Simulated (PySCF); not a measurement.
NMR shielding calculation of C3H6BrSi (charge −1)

C3H6BrSi, charge −1, computed with GIAO PBE0/pcSseg-1 NMR shielding, non-relativistic, gas phase (PySCF 2.14.0).

The geometry comes from this level: GFN2-xTB, coordinate held. Figures and captions count atoms from 1; the log counts them from 0 in places.

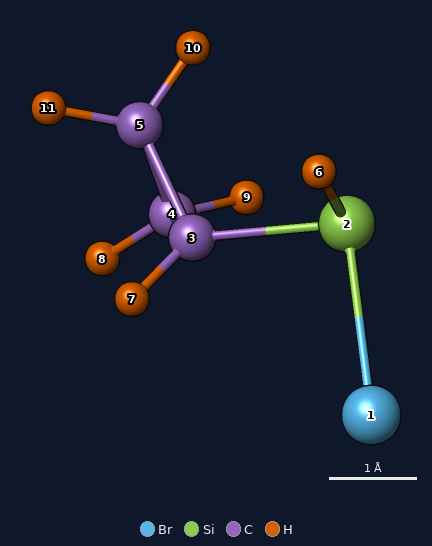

Figure 1. The input geometry (ball-and-stick view, seen at a tilt; atoms are numbered from 1 in the order of the input). Bond lengths as drawn: Br–Si 2.42 Å, C–C 1.50 Å, C–H 1.08 to 1.09 Å, C–Si 1.90 Å and H–Si 1.50 Å.

The input
```
{"job": {"kind": "nmr", "xc": "PBE0", "basis": "pcSseg-1", "every": 1, "pop": false}, "charge": -1, "multiplicity": 1}
Br     3.507643     0.375960    -0.023607
Si     1.389279     0.557509    -1.187911
C      0.218438     0.012023     0.206698
C     -0.689606    -1.139793    -0.083085
C     -1.226436     0.257174    -0.088830
H      1.314831     2.035375    -0.932565
H      0.505654     0.118685     1.254275
H     -1.002639    -1.798743     0.720915
H     -0.587460    -1.647904    -1.034614
H     -1.478850     0.701876    -1.045637
H     -1.906772     0.547882     0.705442
```

The first line tells a small driver script what to run in PySCF; the rest is the geometry in Å.

Machine: 1 CPU thread, shared host.

Command:
```bash
OMP_NUM_THREADS=1 python <driver script> task.json out
```

What the program printed
```
coarse grid: 44120 points
cycle   1  E = -2980.6911587154  dE = -8.219e-01  |g| = 7.476e-01  |ddm| = 3.105e+00
cycle   2  E = -2980.6888641494  dE =  2.295e-03  |g| = 5.101e-01  |ddm| = 1.200e+00
cycle   3  E = -2980.7356429420  dE = -4.678e-02  |g| = 2.102e-01  |ddm| = 7.296e-01
cycle   4  E = -2980.7471520641  dE = -1.151e-02  |g| = 2.190e-02  |ddm| = 2.556e-01
cycle   5  E = -2980.7472609920  dE = -1.089e-04  |g| = 9.884e-03  |ddm| = 3.869e-02
cycle   6  E = -2980.7472827406  dE = -2.175e-05  |g| = 1.364e-03  |ddm| = 9.449e-03
cycle   7  E = -2980.7472831559  dE = -4.153e-07  |g| = 5.394e-04  |ddm| = 2.734e-03
final grid: 90856 points
cycle   8  E = -2980.7472942107  dE = -2.854e-08  |g| = 6.021e-04  |ddm| = 2.464e-03
cycle   9  E = -2980.7472941804  dE =  3.030e-08  |g| = 7.039e-04  |ddm| = 1.660e-03
cycle  10  E = -2980.7472942992  dE = -1.188e-07  |g| = 6.460e-05  |ddm| = 8.461e-04
cycle  11  E = -2980.7472943003  dE = -1.035e-09  |g| = 7.145e-06  |ddm| = 7.587e-05
cycle  12  E = -2980.7472943003  dE = -3.183e-12  |g| = 2.667e-06  |ddm| = 1.059e-05
```

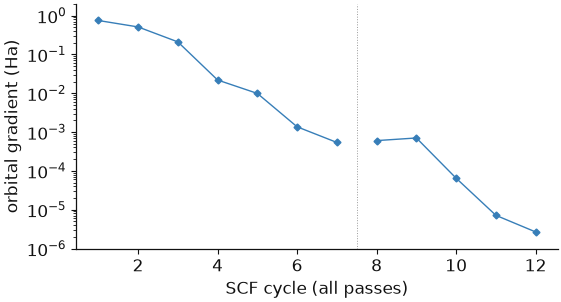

Figure 2. Convergence of the self-consistent field: orbital gradient against the SCF cycle. The dotted line marks the change from a coarse to the final integration grid. The first 7 cycles use a coarse grid, the final grid takes over at cycle 8, and the field converges after 12 cycles in all.

```
converged SCF energy = -2980.7472943003

GIAO shielding tensors (ppm)
atom      isotropic    diamagn.    paramagn.     s11        s22        s33       span
  0 Br    2882.464    3126.408    -243.945   2484.587   2959.215   3203.590    719.003
  1 Si     306.317     875.664    -569.347    142.475    381.862    394.613    252.138
  2 C      181.368     248.997     -67.629    150.184    173.080    220.841     70.657
  3 C      175.986     251.474     -75.489    140.492    172.884    214.581     74.089
  4 C      188.930     251.466     -62.536    165.689    184.646    216.455     50.766
  5 H       25.738      29.448      -3.710     20.948     26.692     29.573      8.624
  6 H       31.225      31.331      -0.106     24.144     29.833     39.699     15.554
  7 H       31.437      31.410       0.027     25.329     27.563     41.421     16.092
  8 H       31.879      30.979       0.900     26.286     28.958     40.392     14.106
  9 H       32.216      31.208       1.008     25.606     30.084     40.958     15.352
 10 H       31.760      31.451       0.309     25.849     27.390     42.042     16.193
```

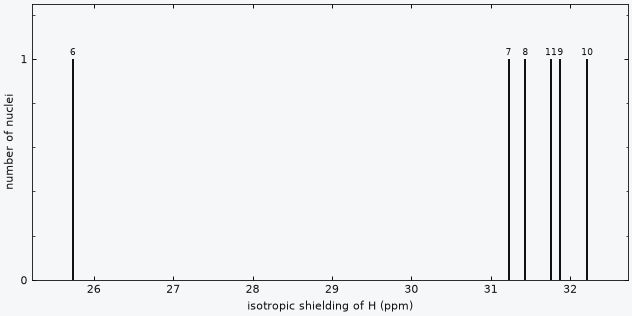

Figure 3. Isotropic shieldings of the hydrogen nuclei in this fixed geometry, labelled by atom number; shielding grows to the right, so chemical shift grows to the left. The least shielded is H6 (25.7 ppm), the most shielded H10 (32.2 ppm).

Results in brief

```csv
quantity,value
outcome,converged
total energy,−2980.747294 hartree
HOMO,−0.37 eV
LUMO,4.61 eV
"isotropic shielding, Br",2882.5 ppm
"isotropic shielding, Si",306.3 ppm
"isotropic shielding, C",176.0 to 188.9 ppm
"isotropic shielding, H",25.7 to 32.2 ppm
wall time,13 s
peak memory,0.81 GiB
```

Spin–orbit coupling is left out, which matters for the heavy atoms.

Hardware used: one thread of Arm Neoverse V1. The machine was shared with other jobs.
